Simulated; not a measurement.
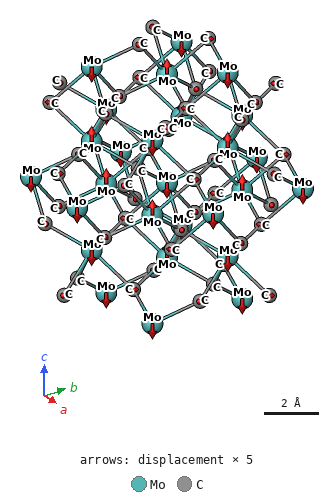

This is a relaxation of solid Mo₂C₃ (built on the corundum_167 type) (coarse preliminary run). The starting structure is drawn; red arrows show the displacements (the part carried along by the change of the cell is left out), magnified 5 times.

A ball-and-stick model of the atoms within 5.8 Å of the atom that moves most (axes of the conventional cell (3 times the calculation's cell)), seen slightly off an axis. Lengths and directions refer to the drawn axes.

Case: corundum type (R-3c, No. 167).

Theory: DFT PBE, scalar-relativistic, plane waves, PAW. Settings: plane-wave cutoff 420 eV; k-point mesh 6 × 6 × 6; occupations gaussian; smearing width 0.1 eV; no spin polarisation; cell and atoms relaxed; force threshold 0.04 eV/Å; at most 70 steps.

### Atoms of which element are displaced furthest, and by how much?

Molybdenum: up to 0.12 Å, against 0.04 Å for carbon.

### Describe the change and its energy.

The largest moves relative to the cell, 0.12 Å, are those of Mo atoms. Largest moves by element: Mo 0.12 Å, C 0.04 Å. Cell: a = b 5.127 → 5.158 Å (+0.6 %), c 13.998 → 15.254 Å (+9.0 %). Volume +10.3 %. Near-neighbour distances that change, for instance: C–Mo 1.998 → 2.087 Å, C–Mo 2.124 → 2.167 Å, Mo–Mo 3.007 → 2.996 Å, Mo–Mo 2.861 → 2.870 Å. Among the angles between lasting bonds that change: C–Mo–C 101.2° → 94.4°, C–Mo–C 164.2° → 170.4°, Mo–C–Mo 120.4° → 125.5°. The space group stays R-3c (No. 167). The energy falls by 112 meV per atom in 6 accepted moves (8 points after the start). The largest force component goes from 0.21 to 0.0015 eV/Å. The pressure goes from 26.59 to 0.00 GPa. The SCF was repeated twice at an unchanged geometry on a basis and grid sized afresh for the cell, which shifted the energy by 3.9 meV per atom at most.

Timing: the PBE cell relaxation behind this (10 atoms in its input) took 1.8 min of wall time on one thread of Intel Xeon Platinum 8259CL (Skylake/Cascade Lake), with a peak memory of 0.52 GiB. Command: `dft run input.yaml --threads 1 --pin off --max-ram 2560MiB --backend cpu --events-out ev --progress --plain --runs-dir out`. The host was shared, and the program was a development build.
